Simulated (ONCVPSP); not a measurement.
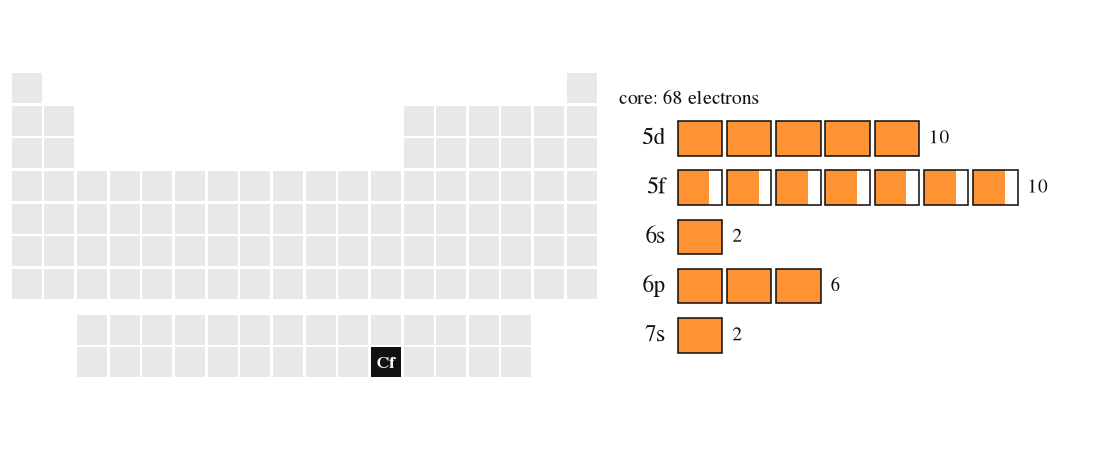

**Figure 1.** Left, the place of californium in the periodic table; right, the valence shells of the reference configuration: a box for each of the 2l + 1 orbitals, shaded by the share of the shell that is filled, with the electron count at the right.

## Cf: pseudopotential generation

Californium (Cf, Z = 98), core [Xe] 4f14, reference valence 5d10 5f10 6s2 6p6 7s2, valence charge 30. Computed at this level: ONCV potential, PBE, scalar-relativistic, made with ONCVPSP 4.0.1.

The program's output (extracts):
```
ONCVPSP  (Optimized Norm-Conservinng Vanderbilt PSeudopotential)
scalar-relativistic version 4.0.1

#   n    l    f        energy (Ha)
    1    0    2.00    -4.9918900E+03
    2    0    2.00    -9.5662518E+02
    2    1    6.00    -7.7415953E+02
    3    0    2.00    -2.4630428E+02
    3    1    6.00    -1.9645630E+02
    3    2   10.00    -1.5772721E+02
    4    0    2.00    -6.4996597E+01
    4    1    6.00    -4.8778521E+01
    4    2   10.00    -3.4032295E+01
    4    3   14.00    -1.8929902E+01
    5    0    2.00    -1.4790919E+01
    5    1    6.00    -9.6355445E+00
    5    2   10.00    -4.6465089E+00
    5    3   10.00    -1.4938133E-01
    6    0    2.00    -2.0688575E+00
    6    1    6.00    -8.8714023E-01
    7    0    2.00    -1.4597635E-01

Reference configufation results
  iterations    33
  all-electron total energy (Ha)   -3.29457445D+04

Begin loop to  construct optimized pseudo wave functions
and semi-local pseudopoentials for all angular momenta

Calculating optimized projector #   1

 for l=   0

    Fraction of norm inside rc  0.974411
    Optimizing pswf for qcut=   5.91 a_B^-1,  ecut=  17.45 Ha
    Residual kinetic energy error=  5.45D-07 Ha

    Energy error per electron        Cutoff
         Ha          eV             Ha
         0.01000     0.27211        8.24
         0.00100     0.02721       11.33
         0.00010     0.00272       13.58
         0.00001     0.00027       15.51

Calculating optimized projector #   2

 for l=   0

    Fraction of norm inside rc  0.078528
    Optimizing pswf for qcut=   5.91 a_B^-1,  ecut=  17.45 Ha
    Residual kinetic energy error=  1.09D-06 Ha

    Energy error per electron        Cutoff
         Ha          eV             Ha
         0.01000     0.27211        5.57
         0.00100     0.02721       10.50
         0.00010     0.00272       13.33
         0.00001     0.00027       15.64

   Wellstate for l =  1  n =  7
     eigenvalue =   0.4129
     asymptotic potential =   0.9129
     half-point radius =  3.9379

Calculating optimized projector #   1

 for l=   1

    Fraction of norm inside rc  0.503820
    Optimizing pswf for qcut=   4.39 a_B^-1,  ecut=   9.63 Ha
    Residual kinetic energy error=  1.59D-02 Ha

    Energy error per electron        Cutoff
         Ha          eV             Ha
         0.01000     0.27211       11.56
         0.00100     0.02721       66.94
         0.00010     0.00272       80.99
         0.00001     0.00027      106.59

Calculating optimized projector #   2

 for l=   1

    Fraction of norm inside rc  0.102941
    Optimizing pswf for qcut=   4.39 a_B^-1,  ecut=   9.63 Ha
    Residual kinetic energy error=  7.00D-03 Ha

    Energy error per electron        Cutoff
         Ha          eV             Ha
         0.01000     0.27211        8.24
         0.00100     0.02721       23.95
         0.00010     0.00272       91.97
         0.00001     0.00027      110.44

Calculating optimized projector #   1

 for l=   2

    Fraction of norm inside rc  0.715781
    Optimizing pswf for qcut=   9.42 a_B^-1,  ecut=  44.34 Ha
    Residual kinetic energy error=  8.48D-03 Ha

    Energy error per electron        Cutoff
         Ha          eV             Ha
         0.01000     0.27211       43.72
         0.00100     0.02721       72.63
         0.00010     0.00272      136.86
         0.00001     0.00027      217.58

   Wellstate for l =  3  n =  6
     eigenvalue =   2.2506
     asymptotic potential =   2.7506
     half-point radius =  2.3369

Calculating optimized projector #   1

 for l=   3

    Fraction of norm inside rc  0.522857
    Optimizing pswf for qcut=   9.48 a_B^-1,  ecut=  44.95 Ha
    Residual kinetic energy error=  8.47D-02 Ha

    Energy error per electron        Cutoff
         Ha          eV             Ha
         0.01000     0.27211      109.38
         0.00100     0.02721      195.27
         0.00010     0.00272      221.73
         0.00001     0.00027      240.62

Calculating optimized projector #   2

 for l=   3

    Fraction of norm inside rc  0.132979
    Optimizing pswf for qcut=   9.48 a_B^-1,  ecut=  44.95 Ha
    Residual kinetic energy error=  5.09D-02 Ha

    Energy error per electron        Cutoff
         Ha          eV             Ha
         0.01000     0.27211       55.09
         0.00100     0.02721      104.20
         0.00010     0.00272      254.13
         0.00001     0.00027      286.52

Construct Vanderbilt / Kleinmman-Bylander projectors

B matrix Hermiticity error, ll=   0
   1   2    2.0714E-04

  Orthonormal projector coefficients  3.0885E+01  1.8978E+00

B matrix Hermiticity error, ll=   1
   1   2    1.6886E-04

  Orthonormal projector coefficients  2.2380E+01  3.4661E+00

B matrix Hermiticity error, ll=   3
   1   2    7.1924E-04

  Orthonormal projector coefficients -1.5007E+02  1.6175E+01

Model core correction analysis
  based on d2Exc/dn_idn_j

d2excae - all-electron derivatives

   -2.541955D-02   -1.529736D-02   -7.993404D-03   -3.747418D-03
   -5.451009D-04
   -1.529741D-02   -1.499334D-02   -1.458679D-02   -1.085738D-02
   -1.961260D-03
   -7.993330D-03   -1.458665D-02   -2.161085D-02   -1.684287D-02
   -1.176111D-03
   -3.747386D-03   -1.085721D-02   -1.684281D-02   -1.942530D-02
   -3.244063D-03
   -5.451016D-04   -1.960834D-03   -1.175855D-03   -3.242983D-03
   -2.561055D-02

d2excps - pseudofunction derivatives with no core correction

   -3.702284D-02   -2.007572D-02   -1.528792D-02   -5.123212D-03
   -1.041691D-03
   -2.007589D-02   -1.764845D-02   -1.649066D-02   -1.207818D-02
   -2.068622D-03
   -1.528812D-02   -1.649062D-02   -1.829956D-02   -1.544808D-02
   -1.070975D-03
   -5.123216D-03   -1.207801D-02   -1.544794D-02   -1.940376D-02
   -3.200683D-03
   -1.041705D-03   -2.068197D-03   -1.070719D-03   -3.199603D-03
   -2.560094D-02

rms 2nd derivative error    3.595503E-03

rmatch, rhocmatch    0.6194   64.6556

Teter function model core charge with specified parameters

d2excps - pseudofunction derivatives with core correction

   -2.843526D-02   -1.680775D-02   -1.257832D-02   -4.683156D-03
   -8.284941D-04
   -1.680780D-02   -1.597866D-02   -1.543827D-02   -1.184022D-02
   -1.986226D-03
   -1.257833D-02   -1.543822D-02   -1.745845D-02   -1.526901D-02
   -1.004315D-03
   -4.683139D-03   -1.184005D-02   -1.526887D-02   -1.937611D-02
   -3.185929D-03
   -8.284977D-04   -1.985799D-03   -1.004055D-03   -3.184849D-03
   -2.559550D-02

rms 2nd derivative error    1.835560E-03

Pseudoatom total energy -380.127316

Diagnostic tests using Vanderbilt-Kleinman-Bylander pseudopotentials
  1 or more projectors used as specified by nproj input data

   l    rcore       rmatch      e in        delta e   norm test  slope test

   0   2.2550493   2.3235174  -2.0688575   0.0000035   1.0002625   1.0002507
   0   2.2550493   2.3235174  -0.1459764   0.0000012   1.0000224   1.0000169

   1   1.6035080   1.6521940  -0.8871402  -0.0000085   1.0001140   1.0001413
   1   1.6035080   1.6521940   0.4128598   0.0000012   1.0003513   1.0003513

   2   0.9029527   0.9303683  -4.6465089  -0.0001334   0.9999865   1.0000676

   3   1.1000143   1.1334132  -0.1493813   0.0003303   1.0003394   1.0007218
   3   1.1000143   1.1334132   2.2506187   0.0007362   1.0004690   1.0004690

 Testing for bound ghosts
   n   l    E NL Schr. Eq   E Basis Diag.   E Cutoff

       0                      -39.725743     52.17  WARNING - GHOST(-)
       0                       -3.548267     52.17  WARNING - GHOST(-)
   1   0       -2.068854       -2.068807     52.17
   2   0       -0.145975       -0.124486     52.17

       1                      -23.652013    117.35  WARNING - GHOST(-)
   2   1       -0.887149       -0.886149    117.35

   3   2       -4.646642       -4.646442    226.49

       3                      -23.871643    320.74  WARNING - GHOST(-)
   4   3       -0.149051       -0.133048    320.74

 Testing for highly-localized positive-energy ghosts
       l    <radius>/rc     E Basis Diag.   E Cutoff

       1        0.732141        5.276841    117.35  WARNING - GHOST(+)

Test configuration 0

   n   l     f        eae           eps        diff
   1   0  2.0000-4991.89003440
   2   0  2.0000 -956.62518049
   2   1  6.0000 -774.15952533
   3   0  2.0000 -246.30427936
   3   1  6.0000 -196.45629640
   3   2 10.0000 -157.72720708
   4   0  2.0000  -64.99659712
   4   1  6.0000  -48.77852062
   4   2 10.0000  -34.03229498
   4   3 14.0000  -18.92990216
   5   0  2.0000  -14.79091877
   5   1  6.0000   -9.63554450
   5   2 10.0000   -4.64650888   -4.64664232   -1.33D-04
   5   3 10.0000   -0.14938133   -0.14905099    3.30D-04
   6   0  2.0000   -2.06885748   -2.06885395    3.53D-06
   6   1  6.0000   -0.88714023   -0.88714873   -8.49D-06
   7   0  2.0000   -0.14597635   -0.14597515    1.20D-06

    Total energies and differences
      AE_ref= -3.29457445D+04  AE_tst= -3.29457445D+04  dif=  0.00D+00
      PS_ref= -3.80127316D+02  PS_tst= -3.80127316D+02  dif=  1.71D-13
      PSP excitation error= -1.71D-13

Test configuration 1

   n   l     f        eae           eps        diff
   1   0  2.0000-4992.13373404
   2   0  2.0000 -956.86794043
   2   1  6.0000 -774.40230181
   3   0  2.0000 -246.54621775
   3   1  6.0000 -196.69822999
   3   2 10.0000 -157.96916272
   4   0  2.0000  -65.23866065
   4   1  6.0000  -49.02060317
   4   2 10.0000  -34.27436874
   4   3 14.0000  -19.17188926
   5   0  2.0000  -15.03309071
   5   1  6.0000   -9.87792572
   5   2 10.0000   -4.88927303   -4.88999246   -7.19D-04
   5   3 10.0000   -0.39276637   -0.39258929    1.77D-04
   6   0  2.0000   -2.31404783   -2.31380265    2.45D-04
   6   1  6.0000   -1.13187323   -1.13176745    1.06D-04
   7   0  1.0000   -0.34368911   -0.34366645    2.27D-05

    Total energies and differences
      AE_ref= -3.29457445D+04  AE_tst= -3.29455022D+04  dif=  2.42D-01
      PS_ref= -3.80127316D+02  PS_tst= -3.79884825D+02  dif=  2.42D-01
      PSP excitation error= -1.78D-04

Test configuration 2

   n   l     f        eae           eps        diff
   1   0  2.0000-4992.41630385
   2   0  2.0000 -957.14902089
   2   1  6.0000 -774.68340102
   3   0  2.0000 -246.82603906
   3   1  6.0000 -196.97804197
   3   2 10.0000 -158.24900860
   4   0  2.0000  -65.51865058
   4   1  6.0000  -49.30061492
   4   2 10.0000  -34.55436328
   4   3 14.0000  -19.45175399
   5   0  2.0000  -15.31316433
   5   1  6.0000  -10.15827247
   5   2 10.0000   -5.17010442   -5.17191349   -1.81D-03
   5   3 10.0000   -0.67372570   -0.67385028   -1.25D-04
   6   0  2.0000   -2.59753450   -2.59703263    5.02D-04
   6   1  6.0000   -1.41302966   -1.41272744    3.02D-04

    Total energies and differences
      AE_ref= -3.29457445D+04  AE_tst= -3.29450491D+04  dif=  6.95D-01
      PS_ref= -3.80127316D+02  PS_tst= -3.79431465D+02  dif=  6.96D-01
      PSP excitation error= -4.63D-04

Test configuration 3

   n   l     f        eae           eps        diff
   1   0  2.0000-4992.98736148
   2   0  2.0000 -957.72891283
   2   1  6.0000 -775.26288163
   3   0  2.0000 -247.41505366
   3   1  6.0000 -197.56706122
   3   2 10.0000 -158.83777540
   4   0  2.0000  -66.10605142
   4   1  6.0000  -49.88763392
   4   2 10.0000  -35.14138045
   4   3 14.0000  -20.03977500
   5   0  2.0000  -15.89749894
   5   1  6.0000  -10.73893089
   5   2 10.0000   -5.74329304   -5.74569254   -2.40D-03
   5   3  9.0000   -1.20741585   -1.20730099    1.15D-04
   6   0  2.0000   -3.11614717   -3.12152415   -5.38D-03
   6   1  6.0000   -1.88961404   -1.88867118    9.43D-04

    Total energies and differences
      AE_ref= -3.29457445D+04  AE_tst= -3.29441122D+04  dif=  1.63D+00
      PS_ref= -3.80127316D+02  PS_tst= -3.78496231D+02  dif=  1.63D+00
      PSP excitation error=  1.18D-03

Test configuration 4

   n   l     f        eae           eps        diff
   1   0  2.0000-4991.88842229
   2   0  2.0000 -956.62293468
   2   1  6.0000 -774.15727298
   3   0  2.0000 -246.30218525
   3   1  6.0000 -196.45420527
   3   2 10.0000 -157.72506220
   4   0  2.0000  -64.99449618
   4   1  6.0000  -48.77640196
   4   2 10.0000  -34.03015646
   4   3 14.0000  -18.92778726
   5   0  2.0000  -14.78864011
   5   1  6.0000   -9.63315620
   5   2 10.0000   -4.64383522   -4.64088698    2.95D-03
   5   3 10.0000   -0.14634530   -0.14291368    3.43D-03
   6   0  2.0000   -2.06512875   -2.06215697    2.97D-03
   6   1  6.0000   -0.88421874   -0.88109471    3.12D-03
   7   0  1.5000   -0.14656642   -0.14504184    1.52D-03
   6   2  0.5000   -0.02851663   -0.03107715   -2.56D-03

    Total energies and differences
      AE_ref= -3.29457445D+04  AE_tst= -3.29456856D+04  dif=  5.90D-02
      PS_ref= -3.80127316D+02  PS_tst= -3.80070434D+02  dif=  5.69D-02
      PSP excitation error=  2.07D-03
```

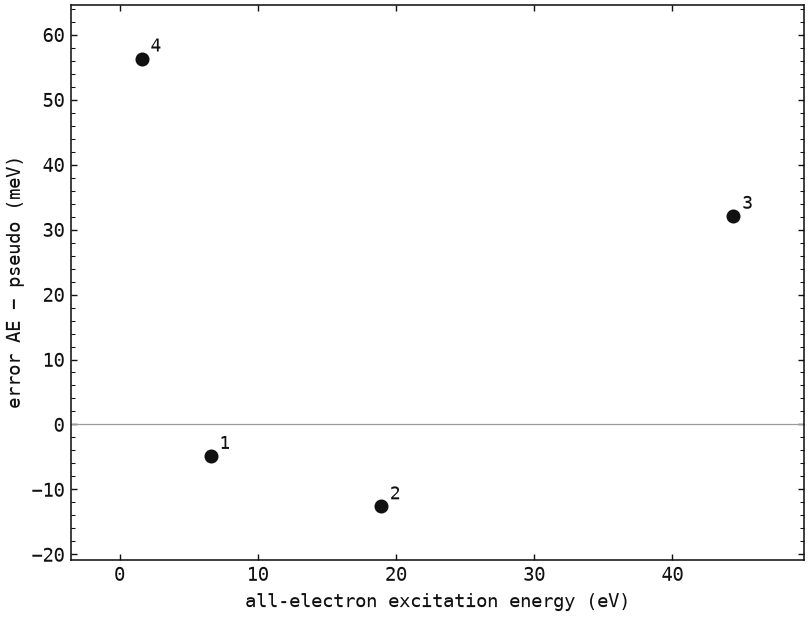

**Figure 2.** Errors, all-electron minus pseudo, of the energies of valence configurations relative to the unpolarised reference 5d10 5f10 6s2 6p6 7s2. Points: 1 = 5d10 5f10 6s2 6p6 7s1; 2 = 5d10 5f10 6s2 6p6 7s0; 3 = 5d10 5f9 6s2 6p6 7s0; 4 = 5d10 5f10 6s2 6p6 6d0.5 7s1.5.

- Worst configuration: 5d10 5f10 6s2 6p6 6d0.5 7s1.5 (neutral): the error is +56 meV on an all-electron energy of +1.60 eV relative to the reference, or 3.5 %.
- Errors in meV: 5d10 5f10 6s2 6p6 7s1: -4.8; 5d10 5f10 6s2 6p6 7s0: -13; 5d10 5f9 6s2 6p6 7s0: +32; 5d10 5f10 6s2 6p6 6d0.5 7s1.5: +56.
- Configurations within 10 meV and within 50 meV: 1 and 3 of 4. The potential isn't sound: its ghost test gives GHOST(-) flagged for s at -1081.0 eV, s at -96.6 eV, p at -643.6 eV, f at -649.6 eV; GHOST(+) flagged for p at 143.6 eV.

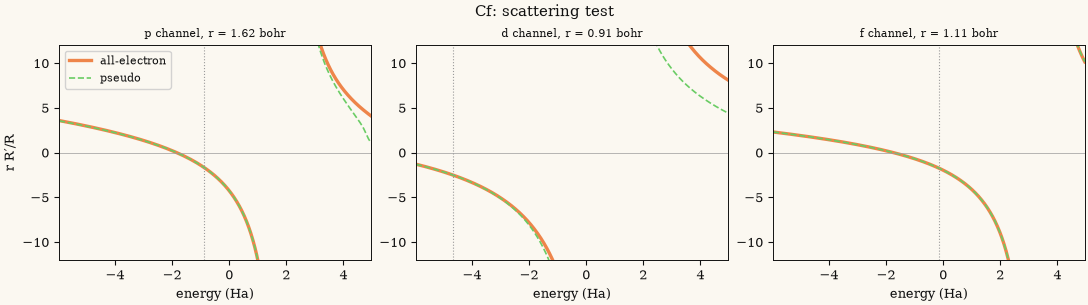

**Figure 3.** Logarithmic derivatives r R′/R at the test radius against energy, all-electron atom (solid) and pseudo-atom (dashed). Here R(r) is the radial function. The dotted line marks the reference energy of the channel. Not drawn: s: not judged, the stored energies step over a narrow level.

- Poles, where the radial function vanishes at the test radius: p: all-electron at 2.0 Ha, pseudo at 2.0 Ha; d: all-electron at 0.9 Ha, pseudo at 0.5 Ha; f: all-electron at 3.4 Ha, pseudo at 3.4 Ha.
- Zeros of the logarithmic derivative: p: all-electron -1.8 Ha, pseudo -1.8 Ha; d: all-electron nowhere, pseudo nowhere; f: all-electron -1.7 Ha, pseudo -1.7 Ha.

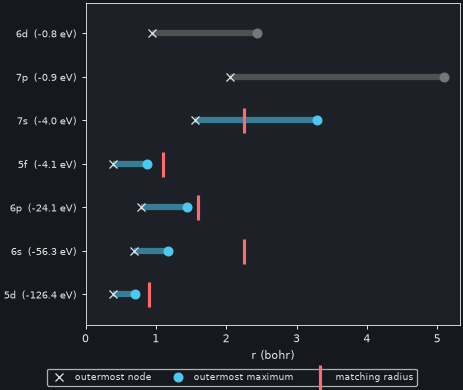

**Figure 4.** Outer shells of the all-electron reference atom: each bar runs from the outermost node (or the nucleus) to the outermost maximum of u(r); the tick is the radius chosen for the pseudo-wave. Shells without a tick have no pseudo-wave of their own. Levels, nodes and maxima are from ld1.x, scalar-relativistic.

- Radii against the shells: 5d: 0.90 bohr, outside the maximum; 6s: 2.25 bohr, outside the maximum; 6p: 1.60 bohr, outside the maximum; 5f: 1.10 bohr, outside the maximum; 7s: 2.25 bohr, between node and maximum.

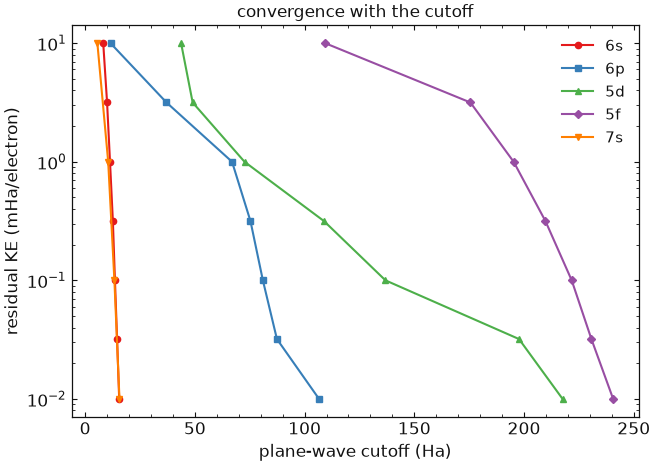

**Figure 5.** Residual kinetic energy of the pseudo-waves (the first of each channel, and further valence shells) beyond the plane-wave cutoff, as the generator prints it.

- Cutoffs for the occupied states: 195 Ha for 1 mHa and 222 Ha for 0.1 mHa per electron. The first is set by 5f.
- Cutoffs for 1 mHa per electron: 5f: 195 Ha; 5d: 73 Ha; 6p: 67 Ha; 6s: 11 Ha; 7s: 10 Ha.
- Hardest wave at 1 mHa per electron: 5f, with rc = 1.10 bohr and qcut = 9.5 1/bohr. The optimisation minimises, but can't always remove, the kinetic energy above qcut²/2 = 45.1 Ha, and a larger rc would as a rule soften the wave at some cost in transferability.

Input file:
```
# ATOM AND REFERENCE CONFIGURATION
# atsym  z   nc   nv     iexc    psfile
  Cf 98.00   12    5        4      upf
#
#   n    l    f
    1    0    2.00
    2    0    2.00
    2    1    6.00
    3    0    2.00
    3    1    6.00
    3    2   10.00
    4    0    2.00
    4    1    6.00
    4    2   10.00
    4    3   14.00
    5    0    2.00
    5    1    6.00
    5    2   10.00
    5    3   10.00
    6    0    2.00
    6    1    6.00
    7    0    2.00
#
# PSEUDOPOTENTIAL AND OPTIMIZATION
# lmax
    3
#
#   l,   rc,      ep,       ncon, nbas, qcut
    0    2.25    0.00    4    8    5.90
    1    1.60    0.00    4    8    4.40
    2    0.90    0.00    4    7    9.40
    3    1.10    0.00    5    8    9.50
#
# LOCAL POTENTIAL
# lloc, lpopt,  rc(5),   dvloc0
    4    5    0.65    0.00
#
# VANDERBILT-KLEINMAN-BYLANDER PROJECTORs
# l, nproj, debl
    0    2    1.40
    1    2    1.30
    2    1    3.10
    3    2    2.40
#
# MODEL CORE CHARGE
# icmod, fcfact, rcfact
    3    1.75    1.60
#
# LOG DERIVATIVE ANALYSIS
# epsh1, epsh2, depsh
   -6.00    5.00    0.04
#
# OUTPUT GRID
# rlmax, drl
    6.00    0.01
#
# TEST CONFIGURATIONS
# ncnf
    4
# nvcnf
#   n    l    f
    5
    5    2   10.00
    5    3   10.00
    6    0    2.00
    6    1    6.00
    7    0    1.00
#
    5
    5    2   10.00
    5    3   10.00
    6    0    2.00
    6    1    6.00
    7    0    0.00
#
    5
    5    2   10.00
    5    3    9.00
    6    0    2.00
    6    1    6.00
    7    0    0.00
#
    6
    5    2   10.00
    5    3   10.00
    6    0    2.00
    6    1    6.00
    7    0    1.50
    6    2    0.50
#
```

Run as:
```bash
oncvpsp.x < Cf.dat > Cf.out
```

Key numbers:

- outcome: generated, with a ghost state
- cutoffs needed: 195 Ha and 222 Ha (the cutoffs at which the residual kinetic energy of the hardest occupied pseudo-wave falls to 1 and 0.1 mHa per electron)
- ghost test: GHOST(-) flagged for s at -1081.0 eV, s at -96.6 eV, p at -643.6 eV, f at -649.6 eV; GHOST(+) flagged for p at 143.6 eV
- largest excitation error: +56 meV (all-electron minus pseudo) for 5d10 5f10 6s2 6p6 6d0.5 7s1.5, out of 4 test configurations
- rms error of d²Exc/dni dnj: 3.60 mHa without and 1.84 mHa with the model core
- range over which the phases arctan(r R′/R) at the test radius agree within 0.05 rad (a looser test near the poles than one of phase shifts): p: up to about 4.3 Ha; d: up to about 3.4 Ha; f: over the whole range computed; s: not judged, the stored energies step over a narrow level
- hardware: 1 CPU thread, shared host
- wall time: 6.2 s

Remarks:

The potential has a bound ghost state, so it can't be used as it stands.
